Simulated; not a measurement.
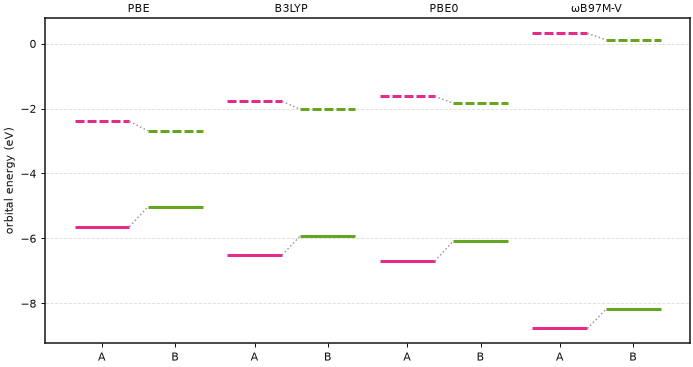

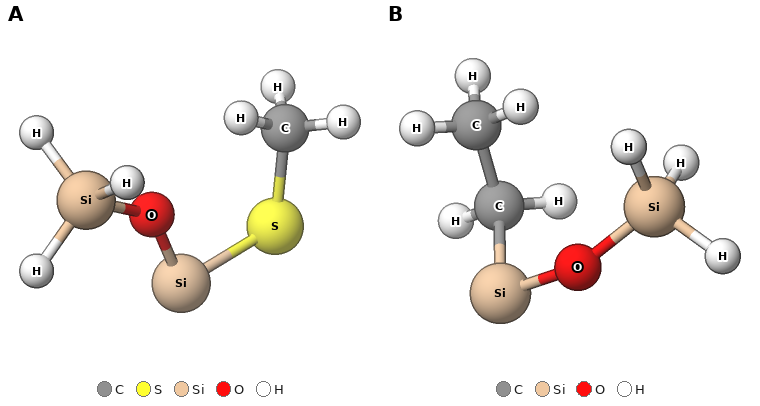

One change: A, CH₆OSSi₂ (SMILES CS[Si]O[SiH3]), becomes B, C₂H₈OSi₂ (SMILES CC[Si]O[SiH3]). CH₃S (bound through S) on Si is replaced by C₂H₅. HOMO (solid) and LUMO (dashed) computed in def2-TZVPP at PBE0-D4/def2-TZVP geometries, both minima by their frequencies, gas phase. Empty levels above zero depend strongly on the basis.

Q: What does the change do to HOMO and LUMO?

A: PBE: the HOMO rises by 0.61 eV, the LUMO falls by 0.29 eV, and the separation goes from 3.24 to 2.34 eV. B3LYP: the HOMO rises by 0.60 eV, the LUMO falls by 0.24 eV, and the separation goes from 4.73 to 3.89 eV. PBE0: the HOMO rises by 0.61 eV, the LUMO falls by 0.22 eV, and the separation goes from 5.08 to 4.25 eV. ωB97M-V: the HOMO rises by 0.59 eV, the LUMO falls by 0.20 eV, and the separation goes from 9.09 to 8.30 eV.

Q: Do the functionals agree on the effect?

A: They agree on the direction for both levels; the HOMO shift lies between 0.59 and 0.61 eV and the LUMO shift between −0.29 and −0.20 eV, while the separations themselves differ by up to 6.0 eV between functionals.

Caveats: one conformer of each flexible molecule.
